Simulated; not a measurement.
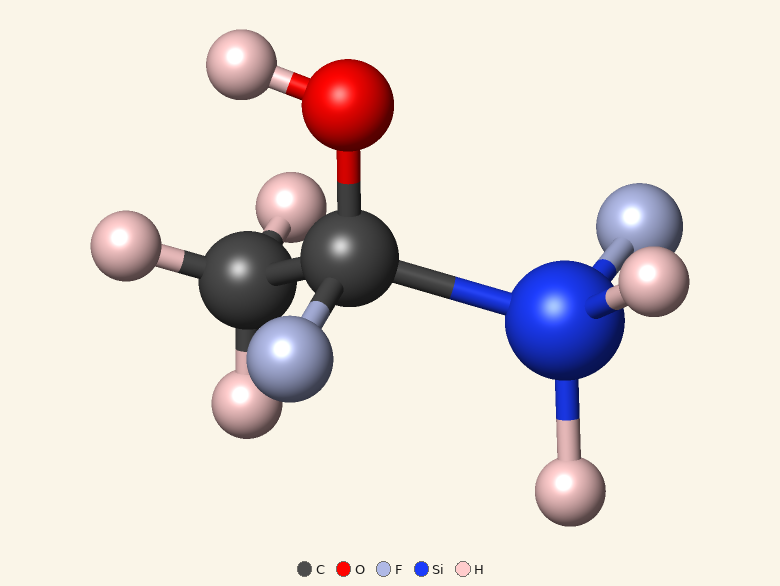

Source: calculation with the program.

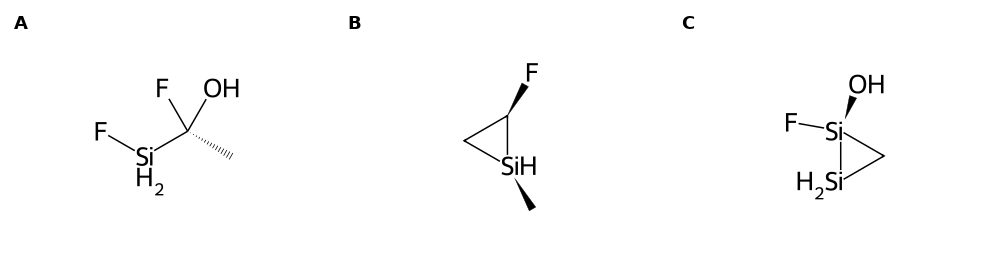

Which structural formula matches the 3D model?

Answer. A, `C[C@@](O)(F)[SiH2]F`.

Timing: 3 timed runs behind this (inputs of 10 to 12 atoms) took 2.6 to 13 s of wall time each, on 4 threads of Arm Neoverse V1 or Arm Neoverse V2. The hosts were shared, and the program was a development build.
